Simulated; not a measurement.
## Run report: Zn31Se31, geometry relaxation (part 1 of 2)

Zn31Se31 (defect cell, 62 atoms in the cell), computed with DFT, PBEsol, PAW, plane waves.

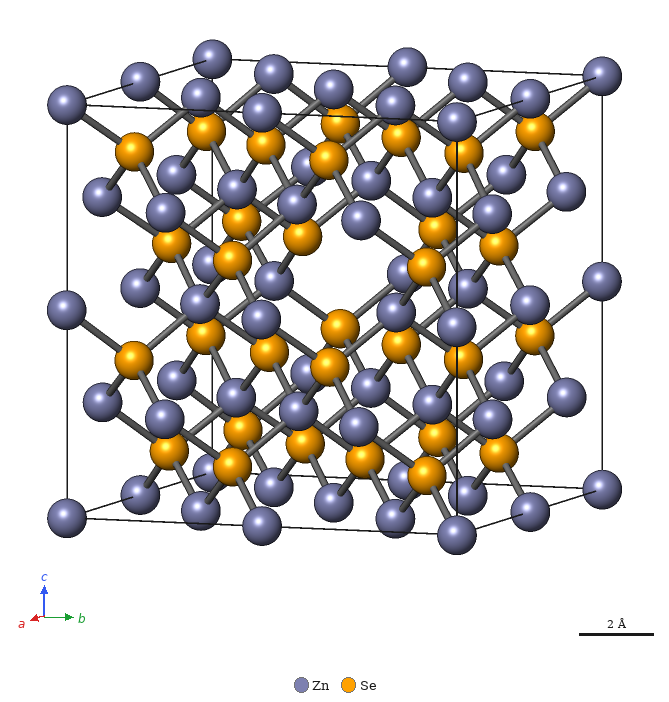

Figure 1. The starting structure (ball-and-stick view of the cell of the calculation, seen slightly off an axis). An atom can appear more than once, as a periodic image.

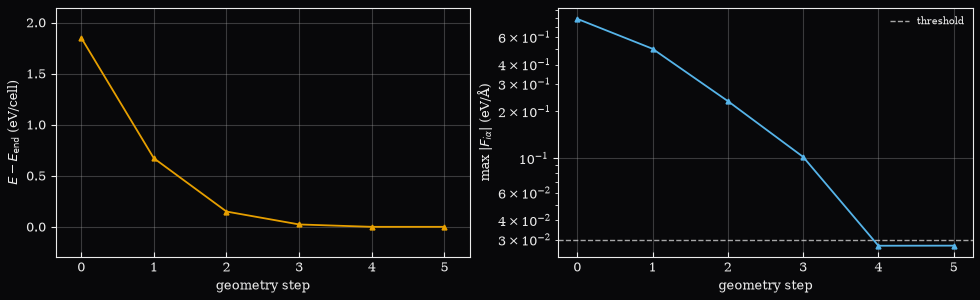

Figure 2. Progress of the relaxation, step by step (the first geometry is step 0 here and step 1 in the log).

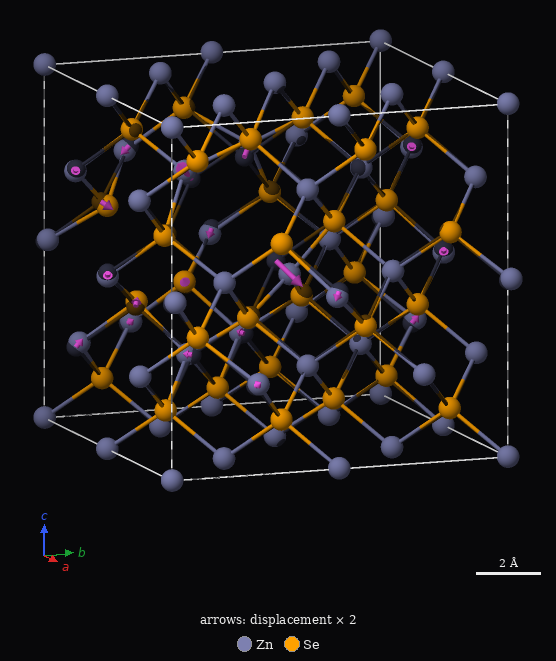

Figure 3. Start (faint) and end (solid) with the displacements as pink arrows, magnified 2 times (ball-and-stick view of the cell of the calculation (origin shifted), seen slightly off an axis). Zn15 moves most: 0.60 Å. Largest moves by element: Zn 0.60 Å, Se 0.24 Å. The cell stays as it was. Among the contacts that change: Zn13–Se59 2.485 → 2.374 Å, Zn31–Se50 2.467 → 2.361 Å, Zn19–Se50 2.389 → 2.490 Å, Zn28–Se59 2.490 → 2.391 Å. Among the angles that change: Zn15–Se53–Zn26 110.8° → 94.0°, Zn5–Se62–Zn31 111.4° → 95.1°, Zn10–Se50–Zn31 109.6° → 93.9°. After 5 geometry steps the energy has fallen by 1.851 eV per cell of the calculation. Largest force component: 0.79 eV/Å at the start, 0.028 eV/Å at the end. (Atoms are counted from 1 in the order of the input.)

The input that produced these results follows, with the program's output.

**Input file**
```yaml
crystal:
  lattice:
    - [11.266746, 0.000000, 0.000000]
    - [0.000000, 11.266746, 0.000000]
    - [0.000000, 0.000000, 11.266746]
  atoms:
    - { symbol: Zn, position: [0.999348, 0.999711, 0.998579] }
    - { symbol: Zn, position: [0.998083, 0.998305, 0.501932] }
    - { symbol: Zn, position: [0.999683, 0.500009, 0.000476] }
    - { symbol: Zn, position: [0.000078, 0.498198, 0.500158] }
    - { symbol: Zn, position: [0.501740, 0.002415, 0.000029] }
    - { symbol: Zn, position: [0.500222, 0.001081, 0.500490] }
    - { symbol: Zn, position: [0.499194, 0.497173, 0.001561] }
    - { symbol: Zn, position: [0.247858, 0.249935, 0.000813] }
    - { symbol: Zn, position: [0.250615, 0.251802, 0.500533] }
    - { symbol: Zn, position: [0.248554, 0.747601, 0.001080] }
    - { symbol: Zn, position: [0.249083, 0.748275, 0.502050] }
    - { symbol: Zn, position: [0.749901, 0.250035, 0.999256] }
    - { symbol: Zn, position: [0.750984, 0.248178, 0.499805] }
    - { symbol: Zn, position: [0.751401, 0.749454, 0.001081] }
    - { symbol: Zn, position: [0.748628, 0.750371, 0.499829] }
    - { symbol: Zn, position: [0.251526, 0.002271, 0.249694] }
    - { symbol: Zn, position: [0.253261, 0.002205, 0.747248] }
    - { symbol: Zn, position: [0.250195, 0.499622, 0.251822] }
    - { symbol: Zn, position: [0.252572, 0.501426, 0.753526] }
    - { symbol: Zn, position: [0.751910, 0.998625, 0.251707] }
    - { symbol: Zn, position: [0.753211, 0.998089, 0.748658] }
    - { symbol: Zn, position: [0.748853, 0.500203, 0.250600] }
    - { symbol: Zn, position: [0.750708, 0.496763, 0.750873] }
    - { symbol: Zn, position: [0.002542, 0.251703, 0.248816] }
    - { symbol: Zn, position: [0.000860, 0.252987, 0.748471] }
    - { symbol: Zn, position: [0.001088, 0.748683, 0.250656] }
    - { symbol: Zn, position: [0.999920, 0.753962, 0.750519] }
    - { symbol: Zn, position: [0.502278, 0.248489, 0.245882] }
    - { symbol: Zn, position: [0.500197, 0.249584, 0.749367] }
    - { symbol: Zn, position: [0.498036, 0.749759, 0.249138] }
    - { symbol: Zn, position: [0.499881, 0.750386, 0.750008] }
    - { symbol: Se, position: [0.126004, 0.125382, 0.120502] }
    - { symbol: Se, position: [0.125434, 0.121842, 0.625930] }
    - { symbol: Se, position: [0.126573, 0.625391, 0.123970] }
    - { symbol: Se, position: [0.125564, 0.625256, 0.626679] }
    - { symbol: Se, position: [0.624293, 0.122243, 0.125106] }
    - { symbol: Se, position: [0.625680, 0.128651, 0.627747] }
    - { symbol: Se, position: [0.624151, 0.624083, 0.125942] }
    - { symbol: Se, position: [0.374007, 0.377533, 0.125177] }
    - { symbol: Se, position: [0.374808, 0.371056, 0.626654] }
    - { symbol: Se, position: [0.376365, 0.875717, 0.123788] }
    - { symbol: Se, position: [0.376544, 0.875057, 0.625120] }
    - { symbol: Se, position: [0.872916, 0.377089, 0.124765] }
    - { symbol: Se, position: [0.875233, 0.377972, 0.624445] }
    - { symbol: Se, position: [0.873297, 0.875750, 0.124213] }
    - { symbol: Se, position: [0.873862, 0.874895, 0.628768] }
    - { symbol: Se, position: [0.377780, 0.124060, 0.377378] }
    - { symbol: Se, position: [0.372500, 0.123750, 0.870598] }
    - { symbol: Se, position: [0.375059, 0.624253, 0.375675] }
    - { symbol: Se, position: [0.374266, 0.623647, 0.876944] }
    - { symbol: Se, position: [0.875922, 0.125633, 0.372071] }
    - { symbol: Se, position: [0.876745, 0.126951, 0.876922] }
    - { symbol: Se, position: [0.874751, 0.627244, 0.376560] }
    - { symbol: Se, position: [0.875126, 0.624939, 0.877052] }
    - { symbol: Se, position: [0.126041, 0.374961, 0.376294] }
    - { symbol: Se, position: [0.123797, 0.374316, 0.871899] }
    - { symbol: Se, position: [0.125359, 0.873654, 0.379920] }
    - { symbol: Se, position: [0.128240, 0.875747, 0.874556] }
    - { symbol: Se, position: [0.625409, 0.379288, 0.374623] }
    - { symbol: Se, position: [0.626023, 0.370612, 0.875885] }
    - { symbol: Se, position: [0.625635, 0.877149, 0.377733] }
    - { symbol: Se, position: [0.621833, 0.877182, 0.876305] }
  symmetry: { detect: false }
kpoints:
  mp_grid: { grid: [1, 1, 1], shift: [0.25, 0.25, 0.25] }
hamiltonian:
  xc: pbesol
scf:
  occupations: { method: fermi_dirac, width: 0.01 }
relax:
  f_tol: 0.03
  max_steps: 80
  escape_saddle: false
  adjacent_minimum: "off"
output:
  forces: true
  eigenvalues: true
  populations: true
```

Run as:
```bash
dft run in.yaml --threads 4 --pin off --max-ram 61750MiB --runs-dir r --events-out ev --progress --plain --backend cuda --devices 0, --max-vram 37GiB
```

**Output**
```
Pseudopotentials: kind: paw
Functional definition: PBEsol
  exchange = pbesol_x
  correlation = pbesol_c
Crystal: 62 atoms, lattice volume = 1430.196 Å³
Basis set: ecut = 420 eV, 28017 PW (Γ), exchange–correlation on 160×160×160 points (8 copies of the dense FFT grid, shifted against one another)
Bands: 521, of which v1, the nominal top of the filled ones, is band 434 counted from 1 (433 counted from 0)
Symmetry: 1 space group operations
k-points: 1
Non-local potential: Zn, projectors of the file, l = 0: 2, l = 1: 2, l = 2: 3, l = 3: 1
Non-local potential: Se, projectors of the file, l = 0: 2, l = 1: 2, l = 2: 3, l = 3: 1
PAW form: soft (Blöchl's): semilocal exchange-correlation on the pseudo side does not see the compensation charge
PAW frozen core: Zn, regenerated for the run's functional, and the local potential with it (the file was generated under x = pbe(κ = 0.804, μ = 0.2195149727645171), c = pbe(β = 0.06672455060314922))
PAW frozen core: Se, regenerated for the run's functional, and the local potential with it (the file was generated under x = pbe(κ = 0.804, μ = 0.2195149727645171), c = pbe(β = 0.06672455060314922))
PAW one-centre angular grid: Zn, 590 points (default); XC on 64 Gauss nodes
PAW one-centre angular grid: Se, 590 points (default); XC on 64 Gauss nodes
Initial density: superposition of atomic densities (neutral atoms: chi_scale 0, normalization atom), corrected by the library's trained network
Initial wavefunctions: pseudopotential atomic-orbital guess
Functional: x = pbesol(κ = 0.804, μ = 0.12345679012345678), c = pbesol(β = 0.046)
SCF iter   1: F=—  HF=-269895.991151 eV  |F-HF|=—  |Δ(HF+E_count)|=         —  Δρ=4.19e-3  dr2=4.02e-1  ethr=1.77e-3  ⟨swp⟩=6.0  Hψ=2029  notcnv=0  defer=7
preconditioner: auto → Resta (q_TF=auto, 2.510 Å⁻¹)  ε∞=5.6  [insulator: Δε(μ)=0.494 eV  Ē_g=10.829 eV  σ=0.010 eV  W_gap=1.00  n_scr=388 (ndim 8)  ℏωp=23.2 eV  f_vac=0.126  D(μ)=0.00/eV (n_scr^D=0)  ε∞_Penn≈5.6]
SCF iter   2: F=—  HF=-269895.900941 eV  |F-HF|=—  |Δ(HF+E_count)|=   9.02e-2  Δρ=1.74e-3  dr2=1.28e-1  ethr=4.63e-5  ⟨swp⟩=2.0  Hψ=853  notcnv=0  defer=82
SCF iter   3: F=—  HF=-269895.885725 eV  |F-HF|=—  |Δ(HF+E_count)|=   1.52e-2  Δρ=1.54e-3  dr2=4.22e-2  ethr=1.48e-5  ⟨swp⟩=3.0  Hψ=716  notcnv=0  defer=82
SCF iter   4: F=—  HF=-269895.877436 eV  |F-HF|=—  |Δ(HF+E_count)|=   8.29e-3  Δρ=4.71e-4  dr2=6.62e-3  ethr=4.86e-6  ⟨swp⟩=2.0  Hψ=692  notcnv=0  defer=82
SCF iter   5: F=—  HF=-269895.877616 eV  |F-HF|=—  |Δ(HF+E_count)|=   1.80e-4  Δρ=1.97e-4  dr2=1.10e-3  ethr=7.63e-7  ⟨swp⟩=2.0  Hψ=722  notcnv=0  defer=82
SCF iter   6: F=—  HF=-269895.878320 eV  |F-HF|=—  |Δ(HF+E_count)|=   7.04e-4  Δρ=7.58e-5  dr2=9.58e-5  ethr=1.26e-7  ⟨swp⟩=2.0  Hψ=876  notcnv=0  defer=82
SCF iter   7: F=—  HF=-269895.878434 eV  |F-HF|=—  |Δ(HF+E_count)|=   1.14e-4  Δρ=7.32e-5  dr2=5.55e-5  ethr=2.59e-9  ⟨swp⟩=12.0  Hψ=3167  notcnv=0
SCF iter   8: F=-269895.878432 eV  HF=-269895.878421 eV  |F-HF|=1.09e-5  |Δ(HF+E_count)|=   1.29e-5  Δρ=2.22e-5  dr2=9.10e-6  ethr=2.59e-9  ⟨swp⟩=5.0  Hψ=2396  notcnv=0
SCF 1 converged in 8 iterations: F = -269895.878432 eV  dr2 = 9.10e-6
  greatest PAW one-centre occupation: 1.000 electrons in one spin orbital (limit 2), on the Se atom at site 45 (counted from 0), in its partial waves of l = 2
relax step   1: F+E_penalty+E_count = -269895.87843234 eV  Δ(F+E_penalty+E_count) = +0.000e0 eV  max|allowed force component| = 7.861e-1 eV/Å  Δτ_max = 0.0000 Å  (8 SCF iters, dr2 threshold 2.25e-5 eV, accepted)
Initial density: handed on by an earlier stage of this run
Initial wavefunctions: those handed on with the density
iter 1 solved again at ethr=6.90e-5 eV; its pass at ethr=3.10e-3 eV (dr2=5.99e-1 eV) is discarded
SCF iter   1: F=—  HF=-269897.277427 eV  |F-HF|=—  |Δ(HF+E_count)|=         —  Δρ=7.54e-3  dr2=6.22e-1  ethr=6.90e-5  ⟨swp⟩=2.0  Hψ=1704  notcnv=0  defer=82
preconditioner: auto → Resta (q_TF=auto, 2.510 Å⁻¹)  ε∞=5.5  [insulator: Δε(μ)=1.183 eV  Ē_g=10.891 eV  σ=0.010 eV  W_gap=1.00  n_scr=388 (ndim 8)  ℏωp=23.2 eV  f_vac=0.119  D(μ)=0.00/eV (n_scr^D=0)  ε∞_Penn≈5.5]
SCF iter   2: F=—  HF=-269897.091766 eV  |F-HF|=—  |Δ(HF+E_count)|=   1.86e-1  Δρ=3.40e-3  dr2=1.12e-1  ethr=6.90e-5  ⟨swp⟩=3.0  Hψ=696  notcnv=0  defer=82
SCF iter   3: F=—  HF=-269897.062843 eV  |F-HF|=—  |Δ(HF+E_count)|=   2.89e-2  Δρ=1.08e-3  dr2=9.99e-3  ethr=1.29e-5  ⟨swp⟩=3.0  Hψ=738  notcnv=0  defer=82
SCF iter   4: F=—  HF=-269897.057185 eV  |F-HF|=—  |Δ(HF+E_count)|=   5.66e-3  Δρ=3.85e-4  dr2=2.35e-3  ethr=1.15e-6  ⟨swp⟩=2.0  Hψ=853  notcnv=0  defer=82
SCF iter   5: F=—  HF=-269897.057838 eV  |F-HF|=—  |Δ(HF+E_count)|=   6.53e-4  Δρ=9.94e-5  dr2=2.64e-4  ethr=2.71e-7  ⟨swp⟩=2.0  Hψ=735  notcnv=0  defer=82
SCF iter   6: F=—  HF=-269897.057872 eV  |F-HF|=—  |Δ(HF+E_count)|=   3.38e-5  Δρ=4.53e-5  dr2=5.72e-5  ethr=3.04e-8  ⟨swp⟩=2.0  Hψ=873  notcnv=0  defer=82
SCF iter   7: F=-269897.057876 eV  HF=-269897.057883 eV  |F-HF|=7.21e-6  |Δ(HF+E_count)|=   1.15e-5  Δρ=3.09e-5  dr2=1.36e-5  ethr=4.45e-9  ⟨swp⟩=11.0  Hψ=2418  notcnv=0
SCF 2 converged in 7 iterations: F = -269897.057876 eV  dr2 = 1.36e-5
relax step   2: F+E_penalty+E_count = -269897.05787615 eV  Δ(F+E_penalty+E_count) = -1.179e0 eV  max|allowed force component| = 5.051e-1 eV/Å  Δτ_max = 0.1949 Å  (7 SCF iters, dr2 threshold 3.86e-5 eV, accepted)
preconditioner: auto → Resta (q_TF=auto, 2.510 Å⁻¹)  ε∞=5.5  [insulator: Δε(μ)=1.854 eV  Ē_g=10.900 eV  σ=0.010 eV  W_gap=1.00  n_scr=388 (ndim 8)  ℏωp=23.2 eV  f_vac=0.119  D(μ)=0.00/eV (n_scr^D=0)  ε∞_Penn≈5.5]
relax step   3: F+E_penalty+E_count = -269897.57997489 eV  Δ(F+E_penalty+E_count) = -5.221e-1 eV  max|allowed force component| = 2.331e-1 eV/Å  Δτ_max = 0.1986 Å  (8 SCF iters, dr2 threshold 1.59e-5 eV, accepted)
preconditioner: auto → Resta (q_TF=auto, 2.510 Å⁻¹)  ε∞=5.5  [insulator: Δε(μ)=2.154 eV  Ē_g=10.908 eV  σ=0.010 eV  W_gap=1.00  n_scr=388 (ndim 8)  ℏωp=23.2 eV  f_vac=0.119  D(μ)=0.00/eV (n_scr^D=0)  ε∞_Penn≈5.5]
SCF iter   7: F=—  HF=-269897.706079 eV  |F-HF|=—  |Δ(HF+E_count)|=   9.71e-5  Δρ=4.14e-5  dr2=3.55e-5  ethr=1.07e-8  ⟨swp⟩=2.0  Hψ=815  notcnv=0  defer=81
SCF iter   8: F=-269897.706123 eV  HF=-269897.706115 eV  |F-HF|=7.66e-6  |Δ(HF+E_count)|=   3.67e-5  Δρ=2.60e-5  dr2=1.09e-5  ethr=1.33e-9  ⟨swp⟩=9.0  Hψ=2689  notcnv=0
SCF 4 converged in 8 iterations: F = -269897.706123 eV  dr2 = 1.09e-5
  greatest PAW one-centre occupation: 1.000 electrons in one spin orbital (limit 2), on the Se atom at site 39 (counted from 0), in its partial waves of l = 2
relax step   4: F+E_penalty+E_count = -269897.70612294 eV  Δ(F+E_penalty+E_count) = -1.261e-1 eV  max|allowed force component| = 1.022e-1 eV/Å  Δτ_max = 0.2000 Å  (8 SCF iters, dr2 threshold 1.16e-5 eV, accepted)
SCF iter   1: F=—  HF=-269897.748586 eV  |F-HF|=—  |Δ(HF+E_count)|=         —  Δρ=2.46e-3  dr2=5.12e-2  ethr=5.81e-5  ⟨swp⟩=4.0  Hψ=904  notcnv=0  defer=81
preconditioner: auto → Resta (q_TF=auto, 2.510 Å⁻¹)  ε∞=5.5  [insulator: Δε(μ)=2.168 eV  Ē_g=10.908 eV  σ=0.010 eV  W_gap=1.00  n_scr=388 (ndim 8)  ℏωp=23.2 eV  f_vac=0.120  D(μ)=0.00/eV (n_scr^D=0)  ε∞_Penn≈5.5]
SCF iter   2: F=—  HF=-269897.731177 eV  |F-HF|=—  |Δ(HF+E_count)|=   1.74e-2  Δρ=1.17e-3  dr2=1.05e-2  ethr=5.90e-6  ⟨swp⟩=2.0  Hψ=716  notcnv=0  defer=81
SCF iter   3: F=—  HF=-269897.729214 eV  |F-HF|=—  |Δ(HF+E_count)|=   1.96e-3  Δρ=2.06e-4  dr2=4.29e-4  ethr=1.20e-6  ⟨swp⟩=2.0  Hψ=793  notcnv=0  defer=81
SCF iter   4: F=—  HF=-269897.729499 eV  |F-HF|=—  |Δ(HF+E_count)|=   2.85e-4  Δρ=1.30e-4  dr2=1.76e-4  ethr=4.94e-8  ⟨swp⟩=2.0  Hψ=689  notcnv=0  defer=81
SCF iter   5: F=—  HF=-269897.729469 eV  |F-HF|=—  |Δ(HF+E_count)|=   2.96e-5  Δρ=3.31e-5  dr2=1.88e-5  ethr=2.02e-8  ⟨swp⟩=2.0  Hψ=688  notcnv=0  defer=81
SCF iter   6: F=—  HF=-269897.729475 eV  |F-HF|=—  |Δ(HF+E_count)|=   5.43e-6  Δρ=9.87e-6  dr2=3.24e-6  ethr=2.17e-9  ⟨swp⟩=2.0  Hψ=872  notcnv=0  defer=81
SCF iter   7: F=-269897.729478 eV  HF=-269897.729477 eV  |F-HF|=1.16e-6  |Δ(HF+E_count)|=   2.18e-6  Δρ=4.87e-6  dr2=8.14e-7  ethr=2.31e-10  ⟨swp⟩=11.0  Hψ=2583  notcnv=0
SCF 5 converged in 7 iterations: F = -269897.729478 eV  dr2 = 8.14e-7
  greatest PAW one-centre occupation: 1.000 electrons in one spin orbital (limit 2), on the Se atom at site 48 (counted from 0), in its partial waves of l = 2
relax step   5: F+E_penalty+E_count = -269897.72947810 eV  Δ(F+E_penalty+E_count) = -2.336e-2 eV  max|allowed force component| = 2.747e-2 eV/Å  Δτ_max = 0.0451 Å  (7 SCF iters, dr2 threshold 2.00e-6 eV, accepted)
iter 1 solved again at ethr=9.33e-11 eV; its pass at ethr=3.10e-3 eV (dr2=8.10e-7 eV) is discarded
```

The PBEsol relaxation behind this (62 atoms in its input) took 19 s (wall time) on one NVIDIA H100 GPU, with 4 threads of AMD EPYC 7R13. The host was shared, so the time is rough. The program was a development build.
